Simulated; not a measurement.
The neutral thorium atom in the configuration [Rn] 6d2 7s2. It is put inside a hard spherical wall of varying radius. Theory: scalar-relativistic Kohn-Sham, PBEsol, spin-unpolarised, spherical densities, point nucleus (computed with the in-house radial solver). Wanted, and plotted below: the pressure on the wall (left axis) and the energy above the free species (right axis).

The pressure grows from 0.0050 GPa at 12 bohr through 2.6 GPa at 7 bohr to 2600 GPa at 3 bohr, and the energy above the free species from 0.00788 eV through 1.43 eV to 169.4 eV. The pressure is −dE/dV with V = 4πR³/3.

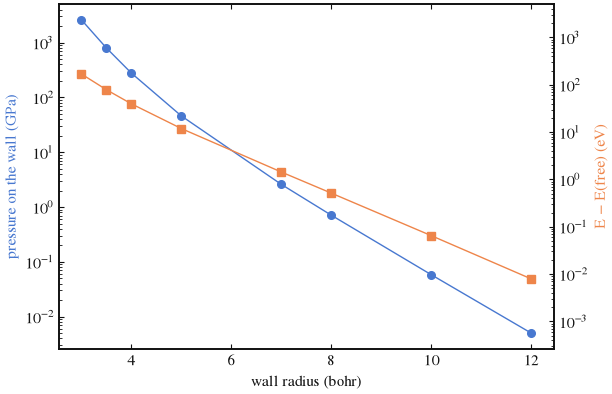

Cost: 10 timed runs behind this needed 0.17 to 0.18 s of wall time each (median 0.17 s), on one thread (processor not recorded).
